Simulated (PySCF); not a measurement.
# Run report: CH4AlB, single-point calculation

- system: CH4AlB
- method: RKS wB97M-V/def2-TZVPP, density fitting (PySCF 2.14.0)

The geometry comes from this level: PBE0-D4/def2-TZVP.

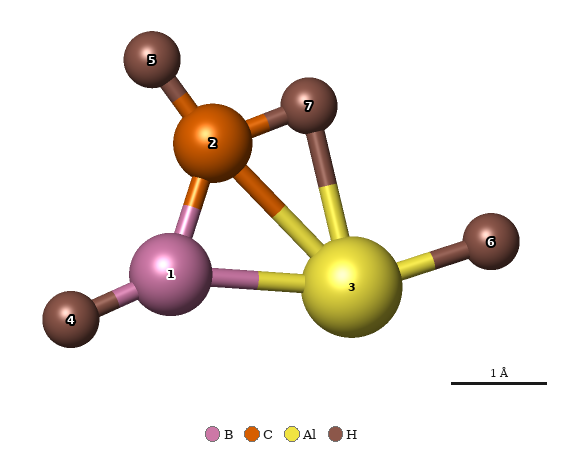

Figure 1. The structure as given in the input (ball-and-stick view, seen at a tilt; atoms are numbered from 1 in the order of the input). Sticks mark near contacts. Bond lengths as drawn: Al–B 1.95 Å, Al–C 2.12 Å, Al–H 1.59 to 1.96 Å, B–C 1.46 Å, B–H 1.18 Å and C–H 1.09 to 1.11 Å.

## The input
```python
import json, numpy as np
from pyscf import gto, scf, dft, mp, cc
EV, BOHR = 27.211386245988, 0.529177210903
mol = gto.M(atom="""
B -0.079412 -0.803170 -0.489022
C -1.198071 -0.071856 0.104565
Al 0.605116 0.998725 -0.173237
H 0.038098 -1.919201 -0.865588
H -2.184451 -0.491004 0.306391
H 0.607263 2.516403 0.284796
H -1.254009 0.988606 0.443872
""", basis="def2-tzvpp", charge=0, spin=0, max_memory=4335, verbose=0)
def mean_field(mol, dm=None):
    mf = dft.RKS(mol, xc="wb97m-v").density_fit()
    mf.conv_tol = 1e-9; mf.grids.level = 4
    mf.kernel(dm0=dm)
    if not mf.converged: mf = mf.newton().run(mf.mo_coeff, mf.mo_occ)
    assert mf.converged
    return mf
def d4(mol):
    return 0.0, np.zeros((7, 3))
def energy_and_gradient(mol, dm=None):
    mf = mean_field(mol, dm); e, g = d4(mol)
    return mf, (mf.e_tot + e) * EV, (mf.nuc_grad_method().kernel()[:7] + g) * EV / BOHR
out = {}
mf = mean_field(mol); e = d4(mol)[0]
out.update(energy=(mf.e_tot + e) * EV, converged=True, dispersion=e * EV)
out['s2'] = mf.spin_square()[0]; out['nelec'] = mol.nelec
print(f"Total energy {out['energy']:.6f} eV, <S^2> {out['s2']:.4f}")
json.dump(out, open("out.json", "w"), default=float)
```

Machine: 2 threads of AMD EPYC, 23 GiB of memory available, shared host.

Launch command:
```bash
OMP_NUM_THREADS=2 python run.py
```

## Log
```
Total energy -8372.593254 eV, <S^2> 0.0000
```

## Results in brief

| quantity | value |
| --- | --- |
| outcome | converged |
| total energy | −8372.5933 eV |
| wall time | 3.4 min (CPU time 6.7 min) |
| peak memory | 0.85 GiB |
